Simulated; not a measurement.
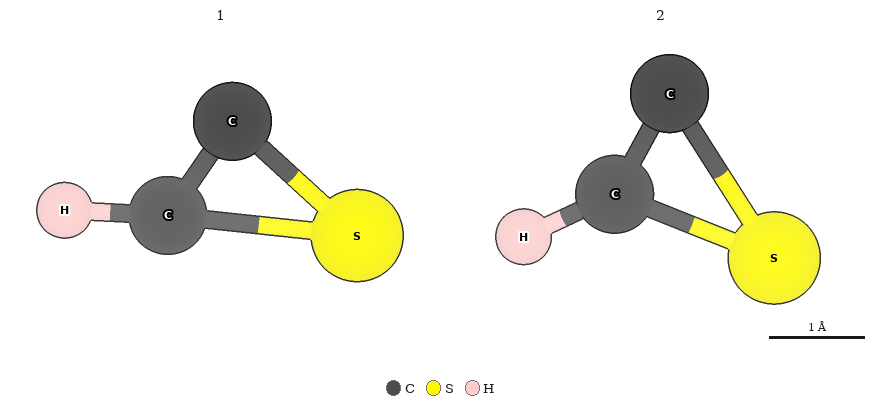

Two geometries of C2HS (charge −1), drawn at one scale. One is the start of a relaxation, the other its converged end. A ball-and-stick model, seen at a tilt.

Method: RKS PBE0-D4/cc-pVDZ. Settings: no spin polarisation; force threshold 0.02 eV/Å; at most 50 steps.

Q: Which geometry has the lower energy?

A: Structure 2 is the relaxed one. The run was meant to prepare an end point of a later path (hydrogen shift) calculation, from a guessed geometry; whether the relaxed structure still is that end point isn't judged here. The largest moves after the best rigid fit, 0.36 Å, are those of S and H atoms. Largest moves by element: H 0.36 Å, S 0.36 Å, C 0.32 Å. Some distances before and after: C–S 1.831 → 2.160 Å, C–S 2.004 → 1.817 Å, C–C 1.295 → 1.310 Å. Bond angles that change, for instance: S–C–H 176.5° → 129.7°, C–C–H 120.3° → 144.6°, C–C–S 63.2° → 85.8°. Over 8 geometry steps the energy falls by 121.1 kJ/mol. Largest force component: 1.8 eV/Å at the start, 0.00076 eV/Å at the end. Cost: 12 s on 1 thread of Arm Neoverse V1, with other jobs on the host, peak memory 0.1 GiB.
